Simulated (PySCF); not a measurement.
NMR shielding calculation of C$_{4}$H$_{5}$NSi

The run: NMR shielding calculation of C$_{4}$H$_{5}$NSi, SMILES C#C[SiH2]CC#N. Method and program: GIAO PBE0/pcSseg-1 NMR shielding, non-relativistic, gas phase (PySCF 2.14.0).

The geometry comes from this level: GFN2-xTB. It belongs to a series of runs on one base structure; here: H on Si replaced by CH2CN. Figures and captions count atoms from 1; the log counts them from 0 in places.

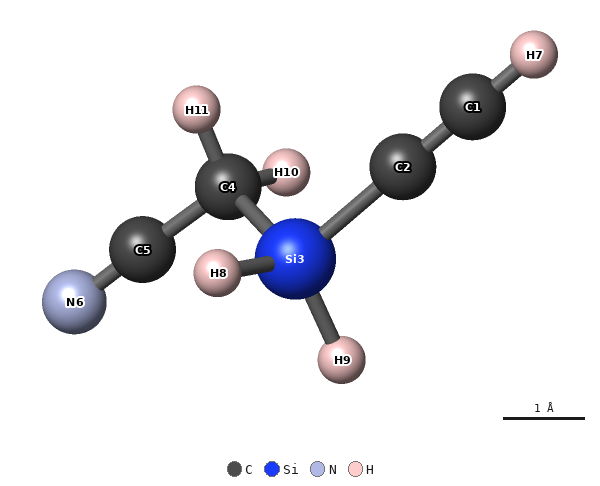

**Figure 1.** The structure as given in the input (ball-and-stick view, seen at a tilt; atoms are numbered from 1 in the order of the input).

Input file:
```
{"job": {"kind": "nmr", "xc": "PBE0", "basis": "pcSseg-1"}, "charge": 0, "multiplicity": 1}
C      2.336288     1.528538    -0.978940
C      1.612404     0.828204    -0.322040
Si     0.497411    -0.247228     0.688345
C     -1.162181    -0.269005    -0.286745
C     -2.129397    -1.072622     0.386063
N     -2.881142    -1.724662     0.952181
H      2.972690     2.139657    -1.552615
H      0.280966     0.352466     2.006586
H      1.039166    -1.605778     0.757216
H     -1.006077    -0.671532    -1.289331
H     -1.554705     0.744633    -0.386682
```

The first line tells a small driver script what to run in PySCF; the rest is the geometry in Å.

Run as:
```bash
OMP_NUM_THREADS=1 python <driver script> task.json out
```

The program's output:
```
coarse grid: 10136 points
cycle   1  E = -499.0833079067  dE =  6.358e-01  |g| = 5.219e-01  |ddm| = 3.169e+00
cycle   2  E = -498.9553017695  dE =  1.280e-01  |g| = 9.285e-01  |ddm| = 1.357e+00
cycle   3  E = -499.1452462988  dE = -1.899e-01  |g| = 1.859e-01  |ddm| = 8.405e-01
cycle   4  E = -499.1529274179  dE = -7.681e-03  |g| = 3.472e-02  |ddm| = 1.508e-01
cycle   5  E = -499.1530943373  dE = -1.669e-04  |g| = 2.249e-02  |ddm| = 4.130e-02
cycle   6  E = -499.1532169415  dE = -1.226e-04  |g| = 4.525e-03  |ddm| = 1.694e-02
cycle   7  E = -499.1532224370  dE = -5.496e-06  |g| = 9.537e-04  |ddm| = 4.219e-03
final grid: 94616 points
cycle   8  E = -499.1886384475  dE = -1.898e-05  |g| = 4.953e-03  |ddm| = 2.507e-02
cycle   9  E = -499.1886378144  dE =  6.331e-07  |g| = 5.252e-03  |ddm| = 9.249e-03
cycle  10  E = -499.1886444766  dE = -6.662e-06  |g| = 1.174e-03  |ddm| = 4.466e-03
cycle  11  E = -499.1886448090  dE = -3.325e-07  |g| = 3.150e-04  |ddm| = 9.259e-04
cycle  12  E = -499.1886448321  dE = -2.305e-08  |g| = 7.050e-05  |ddm| = 2.531e-04
cycle  13  E = -499.1886448330  dE = -9.027e-10  |g| = 3.691e-05  |ddm| = 7.973e-05
cycle  14  E = -499.1886448332  dE = -2.519e-10  |g| = 1.461e-05  |ddm| = 3.168e-05
```

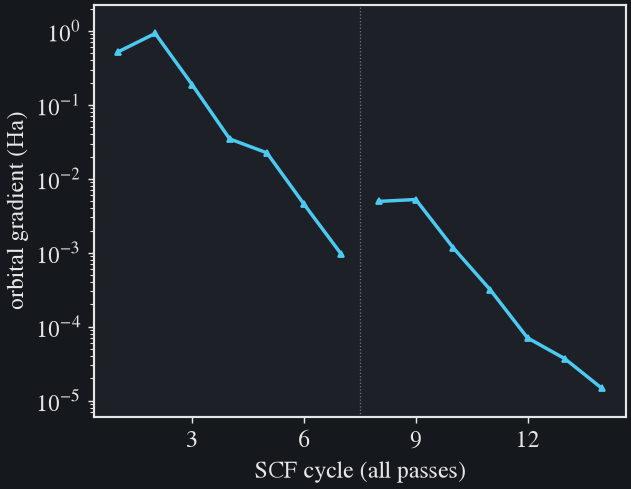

**Figure 2.** Convergence of the self-consistent field: orbital gradient against the SCF cycle. The dotted line marks the change from a coarse to the final integration grid. The first 7 cycles use a coarse grid, the final grid takes over at cycle 8, and the field converges after 14 cycles in all.

```
converged SCF energy = -499.1886448332

GIAO shielding tensors (ppm)
atom      isotropic    diamagn.    paramagn.     s11        s22        s33       span
  0 C       80.192     260.155    -179.963     -4.655     -2.663    247.895    252.550
  1 C      102.295     259.571    -157.277      5.188     11.898    289.798    284.610
  2 Si     414.896     879.786    -464.889    394.060    412.159    438.470     44.410
  3 C      186.803     253.990     -67.187    175.863    180.385    204.160     28.296
  4 C       65.875     258.712    -192.837    -49.917    -46.274    293.818    343.735
  5 N      -29.821     339.254    -369.075   -204.980   -188.297    303.815    508.795
  6 H       29.696      32.729      -3.033     24.688     24.733     39.668     14.980
  7 H       27.087      28.116      -1.029     23.668     25.716     31.877      8.209
  8 H       27.089      28.118      -1.029     23.671     25.719     31.878      8.207
  9 H       29.868      29.507       0.361     24.739     28.967     35.899     11.160
 10 H       29.869      29.513       0.356     24.740     28.967     35.898     11.158
```

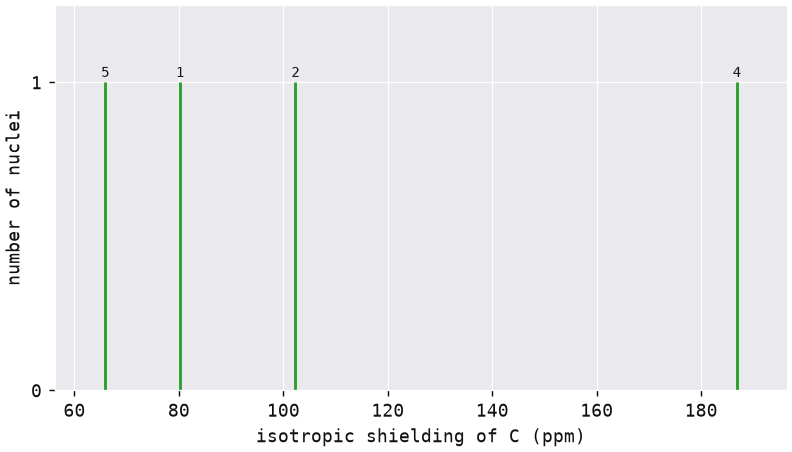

**Figure 3.** Isotropic shieldings of the carbon nuclei in this fixed geometry, labelled by atom number; shielding grows to the right, so chemical shift grows to the left. The least shielded is C5 (65.9 ppm), the most shielded C4 (186.8 ppm).

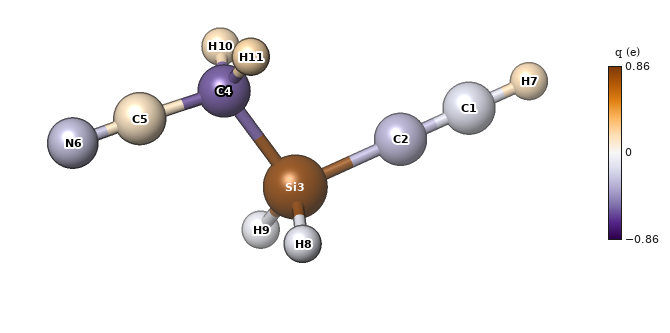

**Figure 4.** IAO charges, as the colour of each atom (ball-and-stick view, seen at a tilt; atoms are numbered from 1 in the order of the input). By element: C −0.58 to +0.14, Si +0.82, N −0.26 and H −0.10 to +0.21 e.

Results in brief:

| quantity | value |
| --- | --- |
| outcome | converged |
| total energy | −499.188645 hartree |
| HOMO | −8.59 eV |
| LUMO | −0.59 eV |
| dipole moment | 4.39 D |
| isotropic shielding, C | 65.9 to 186.8 ppm |
| isotropic shielding, Si | 414.9 ppm |
| isotropic shielding, N | −29.8 ppm |
| isotropic shielding, H | 27.1 to 29.9 ppm |
| hardware | 1 CPU thread, shared host |
| wall time | 33 s |
| peak memory | 0.63 GiB |

Hardware used: one thread of Intel Xeon at 2.5 GHz. The machine was shared with other jobs.
